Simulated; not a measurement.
System: a free Fr atom, configuration [Rn] 7s1 (high spin). It is put inside a hard spherical wall of varying radius. The calculation used the in-house radial solver at this level: scalar-relativistic Kohn-Sham, PBEsol, spin-polarised, spherical densities, finite nucleus. Wanted, and plotted below: the pressure on the wall (left axis) and the energy above the free species (right axis).

The pressure grows from 7.5 GPa at 6 bohr through 210 GPa at 4 bohr to 310000 GPa at 1.5 bohr, and the energy above the free species from 3.55 eV through 30.4 eV to 2936 eV. The pressure is −dE/dV with V = 4πR³/3.

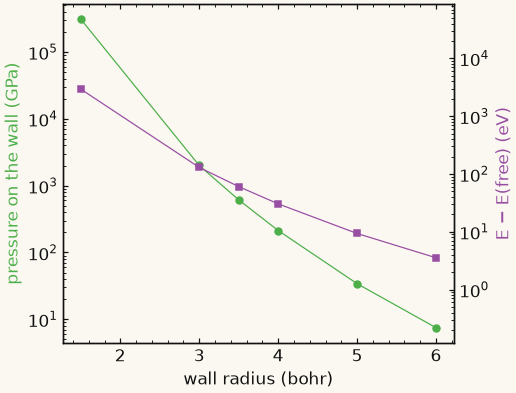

Run times: 7 timed runs behind this took 0.29 to 0.34 s of wall time each (median 0.3 s), on one thread (processor not recorded).
